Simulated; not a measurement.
**AlB₂H₅ (SMILES [BH2][AlH][BH2]): density, localisation and related maps**

Input file:

```
crystal:
  periodic: [false, false, false]
  atoms:
    - { symbol: B, position_ang: [-1.22006, 0.86765, -1.22862] }
    - { symbol: Al, position_ang: [0.25405, 0.47943, 0.21858] }
    - { symbol: B, position_ang: [0.97613, -1.32505, 1.01921] }
    - { symbol: H, position_ang: [-1.84345, 0.01895, -1.7678] }
    - { symbol: H, position_ang: [-1.51389, 1.95345, -1.58785] }
    - { symbol: H, position_ang: [0.94475, 1.77559, 0.81159] }
    - { symbol: H, position_ang: [1.82502, -1.37912, 1.83825] }
    - { symbol: H, position_ang: [0.57745, -2.39092, 0.69664] }
basis:
  gaussian: { orbitals: "6-31G" }
hamiltonian:
  xc: b3lyp
  dispersion: d4
relax:
  f_tol: 0.015
  max_steps: 40
output:
  orbitals: {}
```

Command:

```sh
dft run input.yaml --threads 1 --pin off --max-ram 2048MiB --backend cpu --events-out ev --progress --plain --runs-dir out
```

The fields are those of the relaxed geometry.

Theory: RKS B3LYP-D4/6-31G.

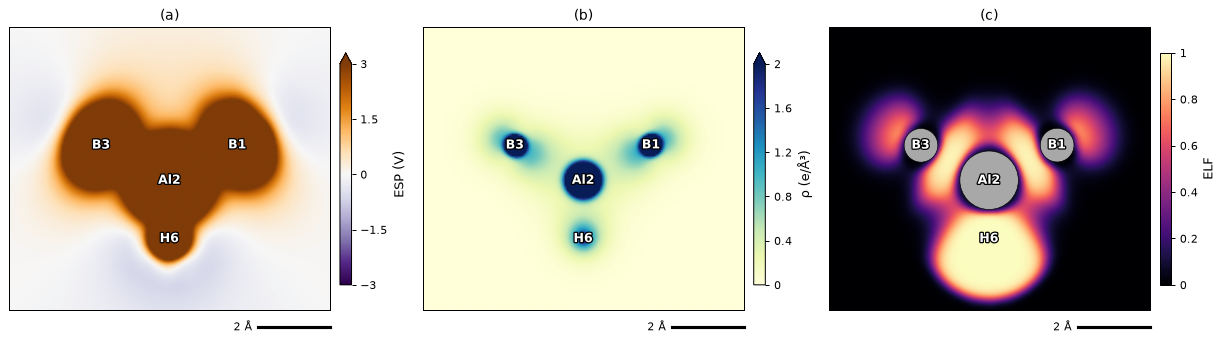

Figure 1. (a) molecular electrostatic potential; (b) total electron density; (c) ELF on the plane of atoms B1, Al2 and B3. Grey discs cover the atomic cores in the ELF map.

What does the map show?

Answer.
- Atoms in the plane: B, Al and H.
- Al–B (2.12 Å): the density is about 0.54 e/Å³ at the midpoint; the ELF peaks at about 1 between the atoms: a shared electron pair.
- Al–H (1.62 Å): the density is about 0.43 e/Å³ at the midpoint; the ELF climbs to about 1 towards the hydrogen.
- In this plane, outside the dense part of the molecule, the potential is most negative (−0.6 V) near H6.

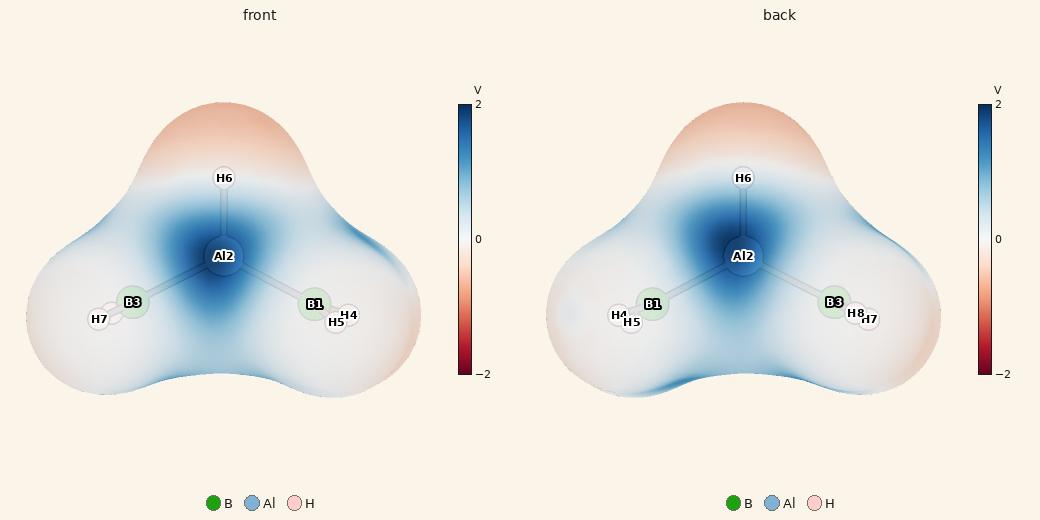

Figure 2. The molecular electrostatic potential painted on the density surface at 0.001 e/bohr³, seen from the front and from behind; the colour scale runs from red (negative) to blue (positive).

Describe the electrostatic potential map.

Answer. The most negative region (about −0.6 V) lies over H6, the most positive (about +1.9 V) over Al2.

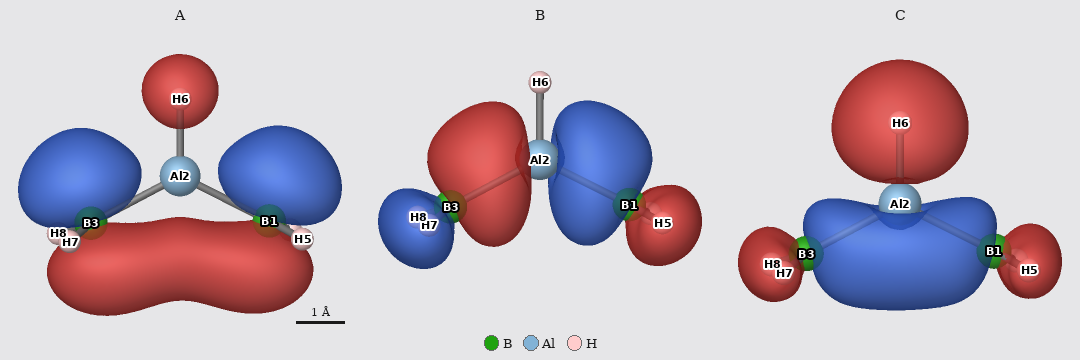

Figure 3. Three frontier orbitals at ±0.08 Å⁻³ᐟ² (red and blue are the two phases), in no order.

Which picture is the HOMO−1, the HOMO and the LUMO?

Answer. C is the HOMO−1 (−7.57 eV). Its weight (Hirshfeld) is mainly on Al2 (about 35 %), H6 (about 30 %), B3 (about 15 %) and B1 (about 15 %). B is the HOMO (−6.81 eV). It lies mainly on Al2 (about 30 %), B1 (about 25 %) and B3 (about 25 %). A is the LUMO (−2.41 eV). It lies mainly on B1 (about 35 %) and B3 (about 35 %).

What is the HOMO–LUMO gap?

Answer. 4.40 eV between the orbital energies.

Run time: the B3LYP-D4/6-31G relaxation behind this (8 atoms in its input) took 31 s (wall time) on one thread of Intel Xeon Platinum 8488C (Sapphire Rapids), with a peak memory of 0.12 GiB. The host was shared, so the time is rough. The program was a development build.
